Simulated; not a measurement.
Single-point calculation, with input and output: C$_{6}$F$_{6}$ (charge −1)

C$_{6}$F$_{6}$, charge −1, multiplicity 2, computed with UKS PBE-D4/def2-SVPD.

The geometry comes from this level: PBE0-D4/def2-TZVPD.

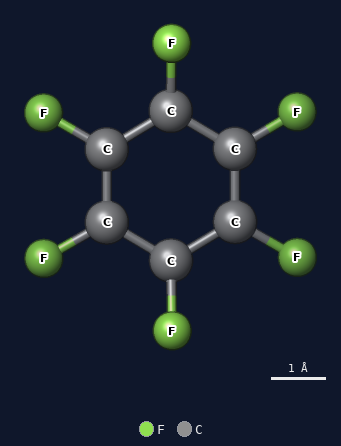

**Figure 1.** The input geometry (ball-and-stick view, seen on its broad side). Bond lengths as drawn: C–C 1.37 to 1.40 Å and C–F 1.36 to 1.38 Å.

The input:
```yaml
crystal:
  periodic: [false, false, false]
  atoms:
    - { symbol: F, position_ang: [2.66385774, 0.54479773, 0.32716603] }
    - { symbol: C, position_ang: [1.34834611, 0.27393817, 0.09218985] }
    - { symbol: C, position_ang: [0.92482701, -1.02270495, 0.02188698] }
    - { symbol: F, position_ang: [1.82018918, -2.03751433, 0.18846776] }
    - { symbol: C, position_ang: [-0.43421557, -1.32841572, -0.06114236] }
    - { symbol: F, position_ang: [-0.81538974, -2.529181, -0.62525304] }
    - { symbol: C, position_ang: [-1.35057995, -0.27661342, -0.02904925] }
    - { symbol: F, position_ang: [-2.67877669, -0.56240985, 0.08640013] }
    - { symbol: C, position_ang: [-0.92707059, 1.0200225, 0.04144429] }
    - { symbol: F, position_ang: [-1.83528286, 2.01980501, 0.22817183] }
    - { symbol: C, position_ang: [0.43347612, 1.3274876, 0.08306246] }
    - { symbol: F, position_ang: [0.85072926, 2.57048826, -0.34855468] }
magnetization:
  spin_polarized: true
  initial_magnetization: 1
total_charge: -1
basis:
  gaussian: { orbitals: def2-SVPD }
hamiltonian:
  xc: pbe
  dispersion: d4
```

Run on 8 threads of AMD EPYC (Zen 5), 32 GiB of memory available, shared host.

Run as:
```bash
dft run input.yaml --threads 8 --pin off --max-ram 22528MiB --backend cpu --events-out ev --progress --plain --runs-dir out
```

Output:
```
Engine: dft, x86_64-unknown-linux-gnu
Functional definition: PBE
  parameter kappa = 0.804
  parameter beta = 0.06672455060314922
  exchange = pbe_x(kappa = kappa, mu = beta*pi^2/3)
  correlation = pbe_c(beta = beta)
2124 factors; their error is unknown
mean field evaluation 1: about -22480.3674 eV, gradient 2.9e1 eV
mean field evaluation 2: about -22476.5135 eV, gradient 3.9e1 eV
mean field evaluation 4: about -22484.0864 eV, gradient 3.0e0 eV
mean field evaluation 8: about -22484.1090 eV, gradient 7.8e-2 eV
mean field evaluation 16: about -22483.9659 eV, gradient 3.0e-4 eV
mean field -22483.96589993 eV, -826.2705066429 hartree, gradient 1.7e-5 eV, S^2 0.753199; 0 other end points of the search recorded, 0 dependent functions left out
reference -22483.96595983 eV, -826.2705088443 hartree; 46, 45 occupied and 212, 213 virtual orbitals, 2124 factors
Total energy: -22484.35904454 eV, -826.2849544408 hartree
```

Key numbers:

| quantity | value |
| --- | --- |
| outcome | converged |
| total energy | −22484.3590 eV |
| mean-field energy | −22483.9660 eV |
| ⟨S²⟩ | 0.753 |
| SCF solution under orbital rotations | stable |
| wall time | 1.5 s (CPU time 10 s) |
| peak memory | 0.57 GiB |
